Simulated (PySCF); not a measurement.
# Ways to converge the SCF of KCl

Aim: find out which solver settings change the answer for KCl.

The runs use PySCF 2.14.0; method and basis as typed in the scripts.

3 further runs of the same task are left out: 3 that didn't finish.

**1. Where the work starts**

KCl: 2 atoms, charge 0, spin multiplicity 1.

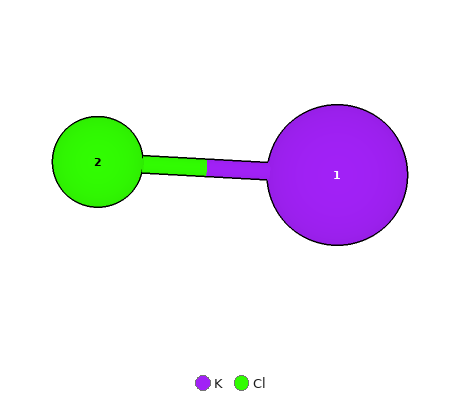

As it starts; potassium purple, chlorine green; atoms are numbered from 1 in the order of the file.

**2. The run that the others are compared with**

File input.py:

```python
from pyscf import gto, scf, cc

mol = gto.M(
    atom='K 0 0 0; Cl 0 0 2.575',
    basis='6-31g*',
    charge=0,
    spin=0,
    symmetry=True,
    verbose=4,
)
mf = scf.RHF(mol)
mf.kernel()
mycc = cc.CCSD(mf, frozen=10)
mycc.kernel()
mycc.ccsd_t()
mf.dip_moment()
print('orbital energies (hartree):', mf.mo_energy[..., max(0, mol.nelec[1]-3):mol.nelec[0]+3].round(4))
```

On the command line:

```console
$ OMP_NUM_THREADS=1 python input.py
```

The log of this run is left out.

In short: E(SCF) = -1058.674282 Eh, 8 cycles, E(CCSD) − E(SCF) = -0.15352 Eh, (T) = -0.00248 Eh, μ = 10.70 D (of the SCF density).

The bond length is a typed value, not an optimised one.

**3. Initial guess 1e**

Variant 1 changes initial guess: minao → 1e.

input.py, as its differences from that of step 2:

```diff
@@ -11,2 +11,3 @@
 mf = scf.RHF(mol)
+mf.init_guess = '1e'
 mf.kernel()
```

On the command line:

```console
$ OMP_NUM_THREADS=1 python input.py
```

Output (excerpt; [...] marks lines left out):

```text
[lines on the frontier levels of each cycle are left out]
PySCF version 2.14.0

[INPUT] verbose = 4
[INPUT] num. atoms = 2
[INPUT] num. electrons = 36
[INPUT] charge = 0
[INPUT] spin (= nelec alpha-beta = 2S) = 0
[INPUT] symmetry True subgroup None
[INPUT] Mole.unit = angstrom
[INPUT] Symbol           X                Y                Z      unit          X                Y                Z       unit  Magmom
[INPUT]  1 K      0.000000000000   0.000000000000   0.000000000000 AA    0.000000000000   0.000000000000   0.000000000000 Bohr   0.0
[INPUT]  2 Cl     0.000000000000   0.000000000000   2.575000000000 AA    0.000000000000   0.000000000000   4.866044770755 Bohr   0.0

nuclear repulsion = 66.378345292101
point group symmetry = Coov
symmetry origin: [0.         0.         2.29785448]
symmetry axis x: [1. 0. 0.]
symmetry axis y: [0. 1. 0.]
symmetry axis z: [0. 0. 1.]
num. orbitals of irrep A1 = 18
num. orbitals of irrep E1x = 9
num. orbitals of irrep E1y = 9
num. orbitals of irrep E2x = 2
num. orbitals of irrep E2y = 2
number of shells = 18
number of NR pGTOs = 126
number of NR cGTOs = 40
basis = 6-31g*
ecp = {}

******** <class 'pyscf.scf.hf_symm.SymAdaptedRHF'> ********
method = SymAdaptedRHF
initial guess = 1e
damping factor = 0
level_shift factor = 0
DIIS = <class 'pyscf.scf.diis.CDIIS'>
diis_start_cycle = 1
diis_space = 8
diis_damp = 0
SCF conv_tol = 1e-09
SCF conv_tol_grad = None
SCF max_cycles = 50
direct_scf = True
direct_scf_tol = 1e-13
Freeze 0 electrons in irreps []
    36 free electrons in irreps A1 E1x E1y E2x E2y
Set gradient conv threshold to 3.16228e-05
Initial guess from hcore.
init E= -1054.85522508145
cycle= 1 E= -1051.98157253277  delta_E= 2.87  |g|= 1.62  |ddm|= 10.2
cycle= 2 E= -1057.20275952638  delta_E= -5.22  |g|= 1.85  |ddm|= 7.21
cycle= 3 E= -1058.20059308028  delta_E= -0.998  |g|= 1.09  |ddm|= 2.01
cycle= 4 E= -1058.572017071  delta_E= -0.371  |g|= 0.526  |ddm|= 1.19
cycle= 5 E= -1058.67259302114  delta_E= -0.101  |g|= 0.0562  |ddm|= 0.789
cycle= 6 E= -1058.67418638906  delta_E= -0.00159  |g|= 0.00998  |ddm|= 0.125
cycle= 7 E= -1058.67427868666  delta_E= -9.23e-05  |g|= 0.00211  |ddm|= 0.0407
cycle= 8 E= -1058.67428207664  delta_E= -3.39e-06  |g|= 0.000276  |ddm|= 0.00635
cycle= 9 E= -1058.67428215902  delta_E= -8.24e-08  |g|= 6.56e-05  |ddm|= 0.000752
cycle= 10 E= -1058.67428216527  delta_E= -6.25e-09  |g|= 9.21e-06  |ddm|= 0.000259
cycle= 11 E= -1058.67428216537  delta_E= -1.03e-10  |g|= 1.05e-06  |ddm|= 4.03e-05
Extra cycle  E= -1058.67428216537  delta_E= 1.59e-12  |g|= 3.71e-07  |ddm|= 3.45e-06
converged SCF energy = -1058.67428216537

******** <class 'pyscf.cc.ccsd.CCSD'> ********
CC2 = 0
CCSD nocc = 8, nmo = 30
frozen orbitals 10
max_cycle = 50
direct = 0
conv_tol = 1e-07
conv_tol_normt = 1e-05
diis_space = 6
diis_start_cycle = 0
diis_start_energy_diff = 1e+09
Init t2, MP2 energy = -1058.81417603162  E_corr(MP2) -0.139893866251914
Init E_corr(CCSD) = -0.139893866251992
cycle = 1  E_corr(CCSD) = -0.150829851958451  dE = -0.0109359857  norm(t1,t2) = 0.0254067
cycle = 2  E_corr(CCSD) = -0.152802472739966  dE = -0.00197262078  norm(t1,t2) = 0.00735434
cycle = 3  E_corr(CCSD) = -0.153307209652971  dE = -0.000504736913  norm(t1,t2) = 0.0040983
cycle = 4  E_corr(CCSD) = -0.153578331605043  dE = -0.000271121952  norm(t1,t2) = 0.00184214
cycle = 5  E_corr(CCSD) = -0.153536280242311  dE = 4.20513627e-05  norm(t1,t2) = 0.000707931
cycle = 6  E_corr(CCSD) = -0.153521224558012  dE = 1.50556843e-05  norm(t1,t2) = 0.000309506
cycle = 7  E_corr(CCSD) = -0.153522260919704  dE = -1.03636169e-06  norm(t1,t2) = 8.94733e-05
cycle = 8  E_corr(CCSD) = -0.153522125854196  dE = 1.35065507e-07  norm(t1,t2) = 3.62335e-05
cycle = 9  E_corr(CCSD) = -0.15352283068117  dE = -7.04826974e-07  norm(t1,t2) = 1.64107e-05
cycle = 10  E_corr(CCSD) = -0.153523040390114  dE = -2.09708943e-07  norm(t1,t2) = 5.16958e-06
cycle = 11  E_corr(CCSD) = -0.153523110850579  dE = -7.04604653e-08  norm(t1,t2) = 1.97973e-06
CCSD converged
E(CCSD) = -1058.827805276222  E_corr = -0.153523110850579
CCSD(T) correction = -0.00248106527828705
Dipole moment(X, Y, Z, Debye):  0.00000,  0.00000, -10.70312
orbital energies (hartree): [-0.3381 -0.3312 -0.3312 -0.0114  0.0283  0.0283]
```

It took 1.9 s on 1 thread of Intel Xeon Platinum 8259CL at 2.50GHz, shared host.

This run: E(SCF) = -1058.674282 Eh (no change), 11 cycles, E(CCSD) − E(SCF) = -0.15352 Eh, (T) = -0.00248 Eh, μ = 10.70 D (of the SCF density).

**4. DIIS space 20**

Variant 2 changes DIIS space: default → 20.

input.py, as its differences from that of step 2:

```diff
@@ -11,2 +11,3 @@
 mf = scf.RHF(mol)
+mf.diis_space = 20
 mf.kernel()
```

On the command line:

```console
$ OMP_NUM_THREADS=1 python input.py
```

Output (excerpt; [...] marks lines left out):

```text
[lines on the frontier levels of each cycle are left out]
[... 32 set-up lines left out, the same as in an earlier log ...]
initial guess = minao
[... 4 set-up lines left out, the same as in an earlier log ...]
diis_space = 20
[... 9 set-up lines left out, the same as in an earlier log ...]
Initial guess from minao.
init E= -1058.42154442415
cycle= 1 E= -1058.63973009968  delta_E= -0.218  |g|= 0.307  |ddm|= 0.93
cycle= 2 E= -1058.67079986317  delta_E= -0.0311  |g|= 0.11  |ddm|= 0.652
cycle= 3 E= -1058.67425109611  delta_E= -0.00345  |g|= 0.0066  |ddm|= 0.16
cycle= 4 E= -1058.67428051129  delta_E= -2.94e-05  |g|= 0.0013  |ddm|= 0.0169
cycle= 5 E= -1058.67428209406  delta_E= -1.58e-06  |g|= 0.000253  |ddm|= 0.00452
cycle= 6 E= -1058.67428216147  delta_E= -6.74e-08  |g|= 6.19e-05  |ddm|= 0.00101
cycle= 7 E= -1058.67428216527  delta_E= -3.8e-09  |g|= 1.08e-05  |ddm|= 0.000282
cycle= 8 E= -1058.67428216537  delta_E= -1.01e-10  |g|= 1.51e-06  |ddm|= 4.65e-05
Extra cycle  E= -1058.67428216537  delta_E= -1.82e-12  |g|= 6.34e-07  |ddm|= 3.79e-06
converged SCF energy = -1058.67428216537

******** <class 'pyscf.cc.ccsd.CCSD'> ********
CC2 = 0
CCSD nocc = 8, nmo = 30
frozen orbitals 10
max_cycle = 50
direct = 0
conv_tol = 1e-07
conv_tol_normt = 1e-05
diis_space = 6
diis_start_cycle = 0
diis_start_energy_diff = 1e+09
Init t2, MP2 energy = -1058.81417604274  E_corr(MP2) -0.139893877372948
Init E_corr(CCSD) = -0.139893877373291
cycle = 1  E_corr(CCSD) = -0.150829856060703  dE = -0.0109359787  norm(t1,t2) = 0.0254067
cycle = 2  E_corr(CCSD) = -0.152802475912832  dE = -0.00197261985  norm(t1,t2) = 0.0073543
cycle = 3  E_corr(CCSD) = -0.153307206490181  dE = -0.000504730577  norm(t1,t2) = 0.00409827
cycle = 4  E_corr(CCSD) = -0.153578329783825  dE = -0.000271123294  norm(t1,t2) = 0.00184212
cycle = 5  E_corr(CCSD) = -0.1535362795784  dE = 4.20502054e-05  norm(t1,t2) = 0.000707919
cycle = 6  E_corr(CCSD) = -0.153521224097782  dE = 1.50554806e-05  norm(t1,t2) = 0.000309502
cycle = 7  E_corr(CCSD) = -0.153522260358174  dE = -1.03626039e-06  norm(t1,t2) = 8.9472e-05
cycle = 8  E_corr(CCSD) = -0.153522125303447  dE = 1.35054726e-07  norm(t1,t2) = 3.62333e-05
cycle = 9  E_corr(CCSD) = -0.153522830114632  dE = -7.04811184e-07  norm(t1,t2) = 1.64108e-05
cycle = 10  E_corr(CCSD) = -0.153523039821951  dE = -2.09707319e-07  norm(t1,t2) = 5.16957e-06
cycle = 11  E_corr(CCSD) = -0.1535231102823  dE = -7.04603498e-08  norm(t1,t2) = 1.97974e-06
CCSD converged
E(CCSD) = -1058.827805275654  E_corr = -0.1535231102823005
CCSD(T) correction = -0.00248106583637858
Dipole moment(X, Y, Z, Debye):  0.00000,  0.00000, -10.70311
orbital energies (hartree): [-0.3381 -0.3312 -0.3312 -0.0114  0.0283  0.0283]
```

Run time: 1.8 s. Hardware: 1 thread of Intel Xeon Platinum 8259CL at 2.50GHz, shared host.

This run: E(SCF) = -1058.674282 Eh (no change), 8 cycles, E(CCSD) − E(SCF) = -0.15352 Eh, (T) = -0.00248 Eh, μ = 10.70 D (of the SCF density).

**5. Convergence threshold 1e-16 hartree**

Variant 3 changes convergence threshold: default → 1e-16 hartree.

input.py, as its differences from that of step 2:

```diff
@@ -11,2 +11,3 @@
 mf = scf.RHF(mol)
+mf.conv_tol = 1e-16
 mf.kernel()
```

On the command line:

```console
$ OMP_NUM_THREADS=1 python input.py
```

Output:

```text
[... 39 set-up lines left out, the same as in an earlier log ...]
SCF conv_tol = 1e-16
[... 6 set-up lines left out, the same as in an earlier log ...]
Set gradient conv threshold to 1e-08
[... 1 set-up line left out, the same as in an earlier log ...]
init E= -1058.42154442415
HOMO (A1) = -0.457515725386791  LUMO (A1) = -0.0468136278129889  gap/eV = 11.17577
cycle= 1 E= -1058.63973009968  delta_E= -0.218  |g|= 0.307  |ddm|= 0.93
HOMO (E1y) = -0.258732056675912  LUMO (A1) = -0.0157666501220799  gap/eV = 6.61143
cycle= 2 E= -1058.67079986317  delta_E= -0.0311  |g|= 0.11  |ddm|= 0.652
HOMO (E1y) = -0.329394181421061  LUMO (A1) = -0.0126204281545912  gap/eV = 8.61985
cycle= 3 E= -1058.67425109611  delta_E= -0.00345  |g|= 0.0066  |ddm|= 0.16
HOMO (E1y) = -0.331421749110925  LUMO (A1) = -0.0115125372926188  gap/eV = 8.70517
cycle= 4 E= -1058.67428051129  delta_E= -2.94e-05  |g|= 0.0013  |ddm|= 0.0169
HOMO (E1y) = -0.331300568652243  LUMO (A1) = -0.0114205394298765  gap/eV = 8.70438
cycle= 5 E= -1058.67428209406  delta_E= -1.58e-06  |g|= 0.000253  |ddm|= 0.00452
HOMO (E1y) = -0.331258176014593  LUMO (A1) = -0.0114145438449389  gap/eV = 8.70339
cycle= 6 E= -1058.67428216147  delta_E= -6.74e-08  |g|= 6.19e-05  |ddm|= 0.00101
HOMO (E1y) = -0.33125104804736  LUMO (A1) = -0.0114186055041285  gap/eV = 8.70308
cycle= 7 E= -1058.67428216527  delta_E= -3.8e-09  |g|= 1.08e-05  |ddm|= 0.000282
HOMO (E1y) = -0.331248832084149  LUMO (A1) = -0.0114187019556364  gap/eV = 8.70302
cycle= 8 E= -1058.67428216537  delta_E= -1.01e-10  |g|= 1.51e-06  |ddm|= 4.65e-05
HOMO (E1y) = -0.331248943200007  LUMO (A1) = -0.0114187497757074  gap/eV = 8.70302
cycle= 9 E= -1058.67428216537  delta_E= -3.41e-12  |g|= 2.87e-07  |ddm|= 5.48e-06
HOMO (E1y) = -0.331248911321402  LUMO (A1) = -0.011418759739801  gap/eV = 8.70302
cycle= 10 E= -1058.67428216537  delta_E= -2.27e-13  |g|= 5.52e-08  |ddm|= 1.2e-06
HOMO (E1y) = -0.331248893201109  LUMO (A1) = -0.011418762424777  gap/eV = 8.70302
cycle= 11 E= -1058.67428216537  delta_E=    0  |g|= 1.26e-08  |ddm|= 2.15e-07
HOMO (E1y) = -0.331248894063912  LUMO (A1) = -0.0114187629790281  gap/eV = 8.70302
cycle= 12 E= -1058.67428216537  delta_E= 6.82e-13  |g|= 6.77e-09  |ddm|= 2.65e-08
HOMO (E1y) = -0.331248894308565  LUMO (A1) = -0.0114187631014659  gap/eV = 8.70302
cycle= 13 E= -1058.67428216537  delta_E= 2.27e-13  |g|= 4.62e-09  |ddm|= 1e-08
HOMO (E1y) = -0.331248894454039  LUMO (A1) = -0.011418763172552  gap/eV = 8.70302
cycle= 14 E= -1058.67428216537  delta_E= 9.09e-13  |g|= 3.58e-09  |ddm|= 4.6e-09
HOMO (E1y) = -0.331248894553726  LUMO (A1) = -0.0114187632097016  gap/eV = 8.70302
cycle= 15 E= -1058.67428216537  delta_E= -1.82e-12  |g|= 2.95e-09  |ddm|= 2.84e-09
HOMO (E1y) = -0.331248894460018  LUMO (A1) = -0.0114187632578548  gap/eV = 8.70302
cycle= 16 E= -1058.67428216537  delta_E= 9.09e-13  |g|= 2.44e-09  |ddm|= 2.9e-09
HOMO (E1y) = -0.331248895033876  LUMO (A1) = -0.011418763204454  gap/eV = 8.70302
cycle= 17 E= -1058.67428216537  delta_E= -1.82e-12  |g|= 2.5e-09  |ddm|= 2.61e-09
HOMO (E1y) = -0.33124889574376  LUMO (A1) = -0.0114187630047626  gap/eV = 8.70302
cycle= 18 E= -1058.67428216537  delta_E= 9.09e-13  |g|= 4.25e-09  |ddm|= 1.38e-08
HOMO (E1y) = -0.331248895580475  LUMO (A1) = -0.011418763197798  gap/eV = 8.70302
cycle= 19 E= -1058.67428216537  delta_E=    0  |g|= 2e-09  |ddm|= 1.31e-08
HOMO (E1y) = -0.331248894783282  LUMO (A1) = -0.0114187632900911  gap/eV = 8.70302
Extra cycle  E= -1058.67428216537  delta_E= 9.09e-13  |g|= 7.42e-10  |ddm|= 5.56e-09
converged SCF energy = -1058.67428216537

******** <class 'pyscf.cc.ccsd.CCSD'> ********
CC2 = 0
CCSD nocc = 8, nmo = 30
frozen orbitals 10
max_cycle = 50
direct = 0
conv_tol = 1e-07
conv_tol_normt = 1e-05
diis_space = 6
diis_start_cycle = 0
diis_start_energy_diff = 1e+09
Init t2, MP2 energy = -1058.81417603927  E_corr(MP2) -0.139893873897463
Init E_corr(CCSD) = -0.139893873897463
cycle = 1  E_corr(CCSD) = -0.150829853421933  dE = -0.0109359795  norm(t1,t2) = 0.0254067
cycle = 2  E_corr(CCSD) = -0.152802473852949  dE = -0.00197262043  norm(t1,t2) = 0.00735433
cycle = 3  E_corr(CCSD) = -0.153307207442353  dE = -0.000504733589  norm(t1,t2) = 0.00409829
cycle = 4  E_corr(CCSD) = -0.153578330771154  dE = -0.000271123329  norm(t1,t2) = 0.00184214
cycle = 5  E_corr(CCSD) = -0.153536279859478  dE = 4.20509117e-05  norm(t1,t2) = 0.000707928
cycle = 6  E_corr(CCSD) = -0.153521224144448  dE = 1.5055715e-05  norm(t1,t2) = 0.000309505
cycle = 7  E_corr(CCSD) = -0.15352226047378  dE = -1.03632933e-06  norm(t1,t2) = 8.9473e-05
cycle = 8  E_corr(CCSD) = -0.153522125408632  dE = 1.35065149e-07  norm(t1,t2) = 3.62335e-05
cycle = 9  E_corr(CCSD) = -0.15352283023512  dE = -7.04826488e-07  norm(t1,t2) = 1.64107e-05
cycle = 10  E_corr(CCSD) = -0.153523039943657  dE = -2.09708537e-07  norm(t1,t2) = 5.16957e-06
cycle = 11  E_corr(CCSD) = -0.153523110404046  dE = -7.04603895e-08  norm(t1,t2) = 1.97973e-06
CCSD converged
E(CCSD) = -1058.827805275777  E_corr = -0.1535231104040464
CCSD(T) correction = -0.00248106577872496
Dipole moment(X, Y, Z, Debye):  0.00000,  0.00000, -10.70311
orbital energies (hartree): [-0.3381 -0.3312 -0.3312 -0.0114  0.0283  0.0283]
```

Wall time 2.6 s (1 thread of Intel Xeon Platinum 8259CL at 2.50GHz, shared host).

Outcome: E(SCF) = -1058.674282 Eh (no change), 19 cycles, E(CCSD) − E(SCF) = -0.15352 Eh, (T) = -0.00248 Eh, μ = 10.70 D (of the SCF density).

[end of part 1 of 2]
